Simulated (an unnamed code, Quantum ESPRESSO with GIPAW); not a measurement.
# Telling kinds of oxygen apart in Ca₅Al₄P₆O₂₆ glass

The model of aluminophosphate glass has 41 atoms (Ca₅Al₄P₆O₂₆). It was melted and quenched by classical molecular dynamics and then relaxed with PBE. Each point is one O atom, with its shielding from a GIPAW calculation (PBE, Quantum ESPRESSO) and its coupling from the field gradient by the unnamed code.

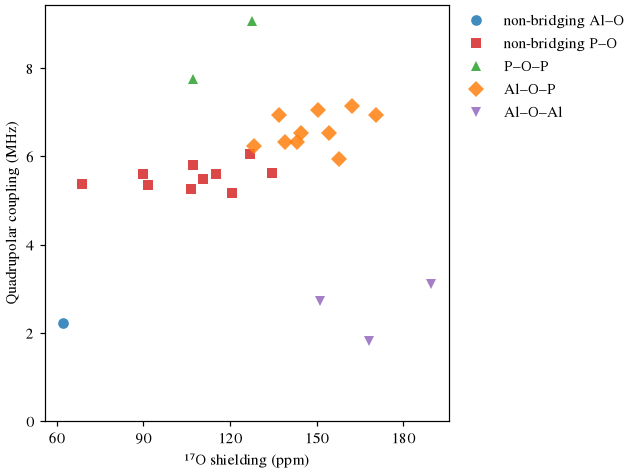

Oxygens bound to one P and not bridging average 107.2 ppm and oxygens in Al–O–Al bridges 169.6 ppm. The two don't overlap on this axis. The coupling parts them too: 5.5 MHz on average for the first, 2.5 MHz for the second. Computed so, ¹⁷O couplings come out about 10 to 20 % above those measured in silica. The cell is small and was quenched fast, so it shows how the kinds of atom differ, not how many of each a real glass holds.

Measured cost of this study's runs, whether or not they are used above (PBE, Ca5Al4P6O26, 41 atoms), on shared hosts:

| program | run | k-mesh | cutoff | hardware | wall time |
| --- | --- | --- | --- | --- | --- |
| unnamed code | cell relaxation | 2×2×2 | 420 eV | 4 threads of Arm Neoverse V2 | 4.5 min |
| unnamed code | SCF and fields at the nuclei | 2×2×2 | 420 eV | 4 threads of Arm Neoverse V2 | 25 s |

Each time is that of one step. Some steps read the files of earlier runs, which need not all be listed here.

[This study's Quantum ESPRESSO runs used a patched development version (8.0dev).]
